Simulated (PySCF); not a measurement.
# C2H6 (ethane): SVWN5/def2-SVPD

What is the vertical ionisation energy of C2H6 (ethane) at SVWN5/def2-SVPD? Input form: a Python script.

The calculation is run with PySCF 2.14.0.

### 1 The structure to begin with

The species is C2H6 (8 atoms), typed as a singlet with charge 0. As SMILES, `CC`. The coordinates come from a PBE0-D4/def2-TZVP relaxation.

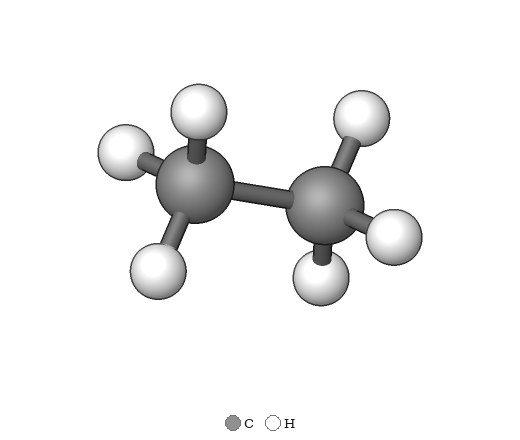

Viewed from a chosen angle; carbon grey, hydrogen white.

### 2 A single-point energy at SVWN5/def2-SVPD

Input file run.py:

```python
# CC
from pyscf import gto, dft

molecule = gto.M(
    atom=[
    ('C', (-0.326800, 0.132200, -0.672500)),
    ('C', (0.326800, -0.132200, 0.672500)),
    ('H', (0.070500, -0.529600, -1.445900)),
    ('H', (-1.407100, -0.025700, -0.629000)),
    ('H', (-0.158600, 1.160200, -1.002400)),
    ('H', (-0.070400, 0.529600, 1.445900)),
    ('H', (1.407100, 0.025600, 0.628900)),
    ('H', (0.158500, -1.160100, 1.002500)),
],
    max_memory=1860,
    basis='def2-svpd',
    spin=0,
    verbose=3,
)

mf = dft.RKS(molecule)
mf.xc = 'svwn'
mf.conv_tol = 1e-10
mf.grids.level = 5
mf.kernel()
if not mf.converged:
    mf = mf.newton().run(mf.mo_coeff, mf.mo_occ)

etot = mf.e_tot
print('E = %.10f Eh' % etot)
```

Launch:

```bash
$ OMP_NUM_THREADS=1 python run.py
```

The program printed:

```text
converged SCF energy = -78.9846752701822
E = -78.9846752702 Eh
```

Run time: 4.5 s. Hardware: 1 thread of Intel Xeon Platinum 8559C (Emerald Rapids), shared host; peak memory 0.29 GiB.

### 3 The doublet cation at the same level

Input file input.py:

```python
from pyscf import gto, dft

system = gto.M(
    atom='''
C     -0.617562     0.249822    -1.270841
C      0.617562    -0.249822     1.270841
H      0.133226    -1.000799    -2.732355
H     -2.659034    -0.048566    -1.188638
H     -0.299711     2.192460    -1.894261
H     -0.133037     1.000799     2.732355
H      2.659034     0.048377     1.188449
H      0.299522    -2.192271     1.894450
''',
    verbose=3,
    unit='bohr',
    spin=1,
    max_memory=1860,
    charge=1,
    basis='def2-svpd',
)

mf = dft.UKS(system, xc='svwn')
mf.conv_tol = 1e-10
mf.grids.level = 5
mf.kernel()
if not mf.converged:
    mf = mf.newton().run(mf.mo_coeff, mf.mo_occ)

etot = mf.e_tot
print('Final energy', etot)
```

Launch:

```bash
$ OMP_NUM_THREADS=1 python input.py
```

The program printed:

```text
WARN: HOMO -0.573931308014487 >= LUMO -0.573490823584802

WARN: HOMO -0.573323042076012 >= LUMO -0.573018257232984

WARN: HOMO -0.573412394662438 >= LUMO -0.572986376903101

WARN: HOMO -0.573214670322881 >= LUMO -0.573017307796944

WARN: HOMO -0.573228464304135 >= LUMO -0.572930539707342

WARN: HOMO -0.574029626680289 >= LUMO -0.573134683579518

SCF not converged.
SCF energy = -78.5418448245307 after 50 cycles  <S^2> = 0.75067002  2S+1 = 2.0006699

WARN: HOMO -0.5696249689300649 > LUMO -0.5772944248951636 was found in the canonicalized orbitals.

converged SCF energy = -78.5481325277312  <S^2> = 0.75093705  2S+1 = 2.0009368
Final energy -78.54813252773116
```

Wall time 69 s (1 thread of Intel Xeon Platinum 8559C (Emerald Rapids), shared host); peak memory 0.32 GiB.

### 4 Results

At SVWN5/def2-SVPD:

| quantity | value |
| --- | --- |
| singlet C2H6: total energy | -78.98468 Eh |
| singlet C2H6: dipole moment | 0.00 D |
| singlet C2H6: HOMO energy | -8.10 eV |
| singlet C2H6: LUMO energy | 0.23 eV |
| singlet C2H6: HOMO–LUMO gap | 8.33 eV |
| doublet cation: total energy | -78.54813 Eh |
| doublet cation: HOMO energy (highest over α and β) | -15.50 eV |
| doublet cation: ⟨S²⟩ | 0.751 |
| vertical ionisation energy (to the doublet cation) | 11.879 eV |

**Reading.** The vertical ionisation energy comes to 11.88 eV (274 kcal/mol). The negative HOMO energy of the first species, 8.10 eV, lies 3.78 eV below that difference.
